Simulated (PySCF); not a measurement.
```xyz
20

C     2.7789   -0.4168   -0.3400
C     1.2687   -0.3889   -0.5441
O     0.6521    0.7237    0.1006
C     0.3743    0.5457    1.4480
O    -0.7801   -0.1799    1.6770
Si   -2.0488   -0.3184    0.6473
Si   -2.0791    1.3935   -0.9011
C    -1.8238   -1.9543   -0.2565
N    -1.6572   -2.9187   -0.8545
H     3.2058   -1.2245   -0.9275
H     3.2143    0.5257   -0.6623
H     3.0326   -0.5783    0.7052
H     1.0385   -0.2633   -1.6043
H     0.8155   -1.3249   -0.1977
H     0.2524    1.5542    1.8666
H     1.1938    0.0355    1.9744
H    -3.0949   -0.5864    1.6319
H    -3.4630    1.6285   -1.3378
H    -1.5941    2.6513   -0.3258
H    -1.2908    1.1069   -2.1023
```

Geometry: GFN2-xTB.

Method: PySCF 2.14.0, PBE0/pcSseg-1, SCF density, gas phase, non-relativistic.

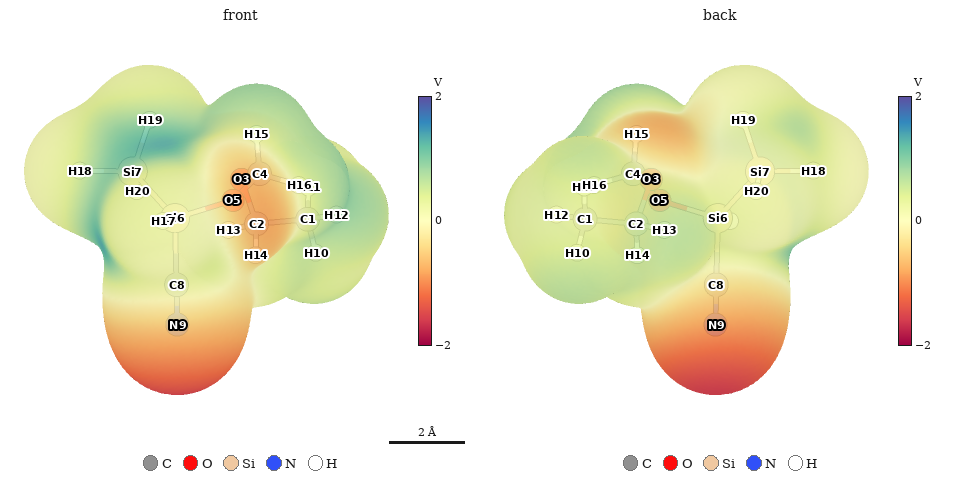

C$_{4}$H$_{11}$NO$_{2}$Si$_{2}$. The molecular electrostatic potential painted on the density surface at 0.001 e/bohr³, seen from the front and from behind; the colour scale runs from red (negative) to blue (positive).

Q: Which sites attract a positive test charge, and which a negative one?

A: A positive charge is drawn to the negative regions and a negative charge to the positive ones. The most negative region (about −1.6 V) lies over N9, the most positive (about +1.3 V) over Si6. N9 is a likely acceptor of a hydrogen bond.

Q: What dipole moment does the calculation give?

A: Its dipole moment is 3.29 D.

Time and hardware: the PBE0/pcSseg-1 NMR shielding run behind this (20 atoms in its input) took 3.1 min (wall time) on one thread of AMD EPYC, with a peak memory of 1.1 GiB. The host was shared with other jobs.
